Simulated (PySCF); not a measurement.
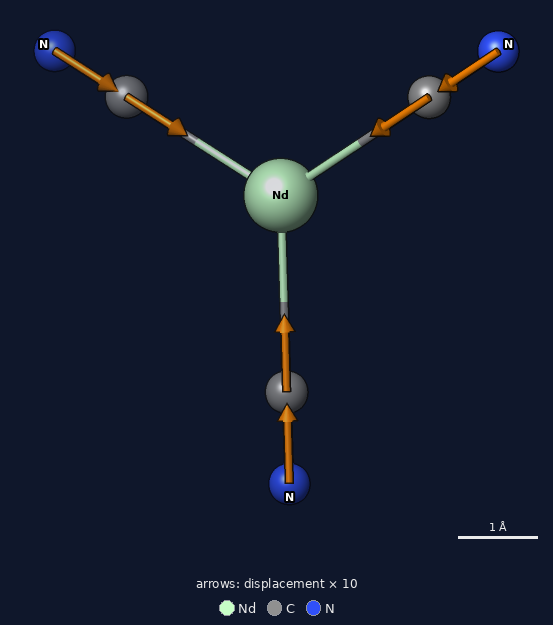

A relaxation of NdC₃N₃. The starting structure is drawn; orange arrows show the displacements, 10 times their true length. The two geometries are superimposed by the best rigid fit.

Style: ball-and-stick. Shown at a tilt.

Level of theory: RKS PBE0, Nd lcecp-1-SVP with ECP49, C def2-SVP, N def2-SVP; non-relativistic Hamiltonian with scalar-relativistic core potentials; density fitting (PySCF). Set-up: symmetry kept (D3h).

What did the optimiser do to the structure, and how much energy did it gain?

The largest moves after the best rigid fit, 0.10 Å, are those of N atoms. By element the largest moves are N 0.10 Å, C 0.10 Å. Nd stays in place. Near-neighbour distances that change, for instance: C–Nd 2.510 → 2.409 Å. After 5 geometry steps the energy has fallen by 3.56 kcal/mol. The largest force component goes from 0.55 to 0.0043 eV/Å.

The PySCF run behind this (7 atoms in its input) needed 29 s of wall time on 2 threads of Arm Neoverse V1. The host was shared with other jobs, which can slow a run.
